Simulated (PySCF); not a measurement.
# Excited-state calculation, with input and output: C2H7N

C2H7N, SMILES N.C=C, computed with TDDFT CAM-B3LYP/def2-SVPD, vertical, gas phase, core orbitals frozen in the response (PySCF 2.14.0).

The geometry comes from this level: PBE0-D3(BJ)/def2-SVPD.

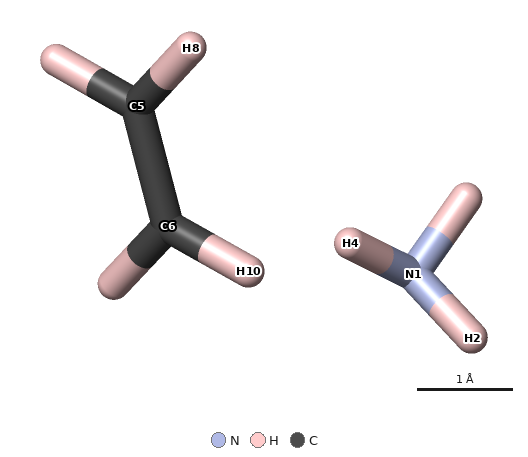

Fig. 1: The structure (stick view, seen at a tilt; atoms are numbered from 1 in the order of the input).

### The input
```
{"job": {"kind": "uv", "xc": "CAM-B3LYP", "basis": "def2-SVPD", "nstates": 6, "ntriplets": 2}, "charge": 0, "multiplicity": 1, "parts": [{"atoms": "0-3", "charge": 0, "multiplicity": 1}, {"atoms": "4-9", "charge": 0, "multiplicity": 1}]}
N      0.280143    -0.162213    -0.074402
H      1.113027    -0.139747    -0.655153
H     -0.449112    -0.622854    -0.610844
H     -0.015492     0.799625     0.065728
C     -2.315228    -0.292139     2.924966
C     -1.078380    -0.764451     3.067632
H     -3.018782    -0.250523     3.759941
H     -2.676669     0.074441     1.960475
H     -0.724204    -1.129610     4.035023
H     -0.379167    -0.798997     2.227089
```

The first line tells a small driver script what to run in PySCF; the rest is the geometry in Å.

Hardware: 1 CPU thread, shared host.

Command:
```bash
OMP_NUM_THREADS=1 python <driver script> task.json out
```

### The program's output
```
coarse grid: 7576 points
cycle   1  E = -134.9221987493  dE = -1.203e-01  |g| = 3.643e-01  |ddm| = 3.697e+00
cycle   2  E = -134.9267562813  dE = -4.558e-03  |g| = 3.639e-01  |ddm| = 7.933e-01
cycle   3  E = -134.9555884026  dE = -2.883e-02  |g| = 3.293e-02  |ddm| = 3.125e-01
cycle   4  E = -134.9558097715  dE = -2.214e-04  |g| = 1.228e-02  |ddm| = 6.052e-02
cycle   5  E = -134.9558479772  dE = -3.821e-05  |g| = 2.661e-03  |ddm| = 2.085e-02
cycle   6  E = -134.9558500207  dE = -2.043e-06  |g| = 4.903e-04  |ddm| = 5.890e-03
final grid: 71016 points
cycle   7  E = -134.9767465049  dE = -1.511e-05  |g| = 3.360e-03  |ddm| = 3.779e-02
cycle   8  E = -134.9767465133  dE = -8.448e-09  |g| = 3.509e-03  |ddm| = 7.896e-03
cycle   9  E = -134.9767491868  dE = -2.673e-06  |g| = 2.460e-04  |ddm| = 2.882e-03
cycle  10  E = -134.9767492007  dE = -1.398e-08  |g| = 9.840e-05  |ddm| = 4.960e-04
cycle  11  E = -134.9767492035  dE = -2.729e-09  |g| = 1.647e-05  |ddm| = 2.136e-04
cycle  12  E = -134.9767492035  dE = -6.514e-11  |g| = 7.806e-06  |ddm| = 3.056e-05
converged SCF energy = -134.9767492035

Static polarisability (au): isotropic 40.693, principal 32.681 42.056 47.343

Singlet excitations
state   eV       nm        f      main configurations
  1   6.8555    180.9   0.07633   H-1->L 0.92
  2   7.3968    167.6   0.04837   H->L 0.70, H->L+2 0.26
  3   7.7449    160.1   0.35720   H->L+1 0.96
  4   7.8074    158.8   0.00208   H-2->L+1 0.49, H-1->L+1 0.49
  5   8.2873    149.6   0.01579   H->L+3 0.47, H->L+2 0.23, H->L 0.15
  6   8.3720    148.1   0.00012   H->L+3 0.45, H->L+2 0.44

Triplet excitations (Tamm-Dancoff, eV): 4.3945 6.4499

== part 1 alone, relaxed ==
coarse grid: 2928 points
cycle   1  E = -56.4650308303  dE = -1.197e-01  |g| = 3.205e-01  |ddm| = 1.858e+00
cycle   2  E = -56.4637106472  dE =  1.320e-03  |g| = 3.488e-01  |ddm| = 9.977e-01
cycle   3  E = -56.4894163478  dE = -2.571e-02  |g| = 1.842e-02  |ddm| = 3.915e-01
cycle   4  E = -56.4894877709  dE = -7.142e-05  |g| = 3.092e-03  |ddm| = 2.486e-02
cycle   5  E = -56.4894909295  dE = -3.159e-06  |g| = 4.389e-04  |ddm| = 1.245e-02
final grid: 27112 points
cycle   6  E = -56.4935473406  dE = -5.226e-06  |g| = 2.498e-03  |ddm| = 1.258e-02
cycle   7  E = -56.4935470332  dE =  3.075e-07  |g| = 2.830e-03  |ddm| = 4.524e-03
cycle   8  E = -56.4935486890  dE = -1.656e-06  |g| = 4.552e-05  |ddm| = 3.032e-03
cycle   9  E = -56.4935486902  dE = -1.236e-09  |g| = 1.249e-05  |ddm| = 1.446e-04
cycle  10  E = -56.4935486903  dE = -7.252e-11  |g| = 2.463e-06  |ddm| = 3.370e-05
converged SCF energy = -56.4935486903

Static polarisability (au): isotropic 13.379, principal 13.247 13.247 13.642

Singlet excitations
state   eV       nm        f      main configurations
  1   6.9360    178.8   0.07814   H->L 0.99
  2   9.0988    136.3   0.01604   H->L+2 0.86, H->L+1 0.12
  3   9.0988    136.3   0.01604   H->L+1 0.86, H->L+2 0.12
  4  10.6776    116.1   0.00060   H->L+3 0.58, H->L+4 0.40
  5  10.6777    116.1   0.00060   H->L+4 0.58, H->L+3 0.40
  6  11.5928    106.9   0.02197   H->L+5 0.93

Triplet excitations (Tamm-Dancoff, eV): 6.4798 8.6419

== part 2 alone, relaxed ==
coarse grid: 4656 points
cycle   1  E = -78.4541109919  dE = -5.235e-03  |g| = 1.815e-01  |ddm| = 2.931e+00
cycle   2  E = -78.4593489183  dE = -5.238e-03  |g| = 1.312e-01  |ddm| = 3.739e-01
cycle   3  E = -78.4639454793  dE = -4.597e-03  |g| = 1.057e-02  |ddm| = 1.575e-01
cycle   4  E = -78.4639872068  dE = -4.173e-05  |g| = 1.017e-03  |ddm| = 2.189e-02
cycle   5  E = -78.4639876156  dE = -4.088e-07  |g| = 1.600e-04  |ddm| = 3.968e-03
final grid: 43904 points
cycle   6  E = -78.4810312754  dE = -9.252e-06  |g| = 1.831e-03  |ddm| = 2.648e-02
cycle   7  E = -78.4810316700  dE = -3.946e-07  |g| = 1.471e-03  |ddm| = 4.681e-03
cycle   8  E = -78.4810322509  dE = -5.809e-07  |g| = 4.228e-05  |ddm| = 1.632e-03
cycle   9  E = -78.4810322520  dE = -1.117e-09  |g| = 7.414e-06  |ddm| = 1.839e-04
cycle  10  E = -78.4810322521  dE = -2.832e-11  |g| = 1.248e-06  |ddm| = 2.007e-05
converged SCF energy = -78.4810322521

Static polarisability (au): isotropic 26.949, principal 20.642 25.024 35.179

Singlet excitations
state   eV       nm        f      main configurations
  1   7.6387    162.3   0.06845   H->L+1 0.98
  2   7.7794    159.4   0.37094   H->L 0.97
  3   8.1009    153.0   0.00000   H-1->L 0.98
  4   8.4290    147.1   0.00000   H->L+2 0.99
  5   9.0033    137.7   0.00000   H->L+3 0.97
  6   9.6263    128.8   0.00000   H-2->L 0.98

Triplet excitations (Tamm-Dancoff, eV): 4.3935 7.4693
```

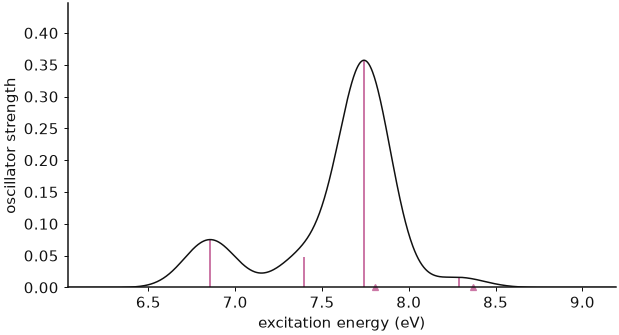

Fig. 2: Computed excitations as sticks (degenerate states added up, dark ones marked on the axis), with a Gaussian envelope of 0.35 eV full width at half maximum, scaled to the tallest. Of the 6 states the lowest lies at 6.86 eV (f = 0.076); the strongest line is at 7.74 eV, or 160 nm (f = 0.357).

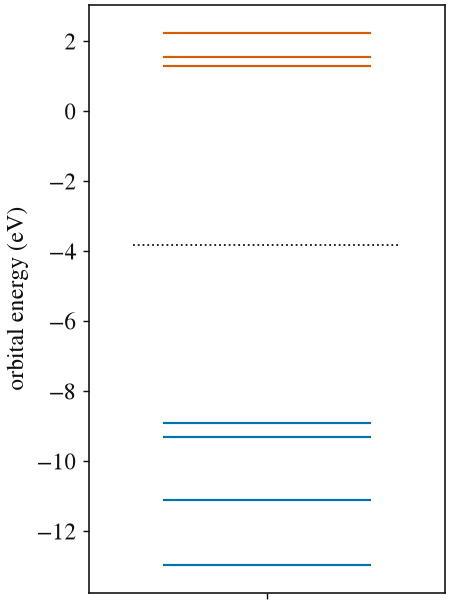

Fig. 3: Orbital energies near the frontier; the dotted line parts filled from empty levels, and levels within 0.02 eV of each other stand side by side. Highest filled −8.94 eV, lowest empty 1.27 eV, 10.21 eV apart.

### Summary

- outcome: converged
- total energy: −134.976749 hartree
- HOMO: −8.94 eV
- LUMO: 1.27 eV
- dipole moment: 1.77 D
- mean polarisability: 40.69 a.u.
- lowest singlet excitation: 6.86 eV
- wall time: 4.8 s
- peak memory: 0.56 GiB

Hardware: one thread of AMD EPYC 9R45. The machine was shared with other jobs.
